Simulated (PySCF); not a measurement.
**Atomic calculation, with input and output: O³⁺**

- system: O³⁺, configuration 1s2 2s2 2p1, multiplicity 2.
- method: unrestricted LDA, x2c-QZVPPall, spin-free X2C-1e, Gaussian nucleus (PySCF)

## Input
```python
from pyscf import gto, scf, dft, mp, cc
import basis_set_exchange as bse
mol = gto.M(atom="O 0 0 0", charge=3, spin=1, symmetry="D2h",
            basis=gto.basis.parse(bse.get_basis("x2c-QZVPPall", elements=["O"], fmt="nwchem")),
            nucmod="G")
mf = dft.UKS(mol, xc="LDA,VWN").sfx2c1e()
mf.irrep_nelec = {'Ag': (2, 2), 'B2u': (1, 0)}
mf.kernel()
```

The script is an equivalent of what the driver set up; the driver started from orbitals of its own, so the log can be shorter than this script's would be, and it computed the properties (radii, ⟨L²⟩, response) afterwards. It held the occupations shell by shell, which the script's counts by irreducible representation don't always enforce.

Hardware: 1 CPU thread, shared host.

## Log (extracts)
```
damping factor = 0
level_shift factor = 0
DIIS = <class 'pyscf.scf.diis.CDIIS'>
diis_start_cycle = 1
diis_space = 10
diis_damp = 0
SCF conv_tol = 1e-09
SCF conv_tol_grad = None
number electrons alpha = 3  beta = 2
XC functionals = LDA,VWN
    P. A. M. Dirac.,  Math. Proc. Cambridge Philos. Soc. 26, 376 (1930)
    F. Bloch.,  Z. Phys. 57, 545 (1929)
    S. H. Vosko, L. Wilk, and M. Nusair.,  Can. J. Phys. 58, 1200 (1980)
cycle= 1 E= -70.72429351833  delta_E= -0.00611  |g|= 0.027  |ddm|= 0.0441
cycle= 2 E= -70.7243164768069  delta_E= -2.3e-05  |g|= 0.00275  |ddm|= 0.00348
cycle= 3 E= -70.7243170151077  delta_E= -5.38e-07  |g|= 0.000173  |ddm|= 0.000749
cycle= 4 E= -70.7243170205594  delta_E= -5.45e-09  |g|= 9.2e-06  |ddm|= 8.26e-05
cycle= 5 E= -70.7243170205769  delta_E= -1.76e-11  |g|= 5.27e-08  |ddm|= 4.1e-06
converged SCF energy = -70.7243170205769  <S^2> = 0.75058206  2S+1 = 2.000582
```

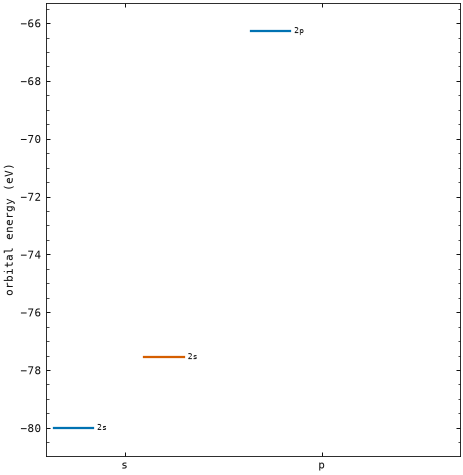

*Orbital energies of the mean field, from the top down to −80.0 eV, by angular momentum, α spin at the left of each column and β at the right; ×n counts the orbitals under one label.*

The highest filled orbital is 2p α at −66.3 eV, the lowest empty one p α at −65.9 eV.

## Summary

- outcome: converged
- total energy: −70.724317 hartree
- ⟨S²⟩: 0.751
- ⟨L²⟩: 2.00
- SCF iterations: 5
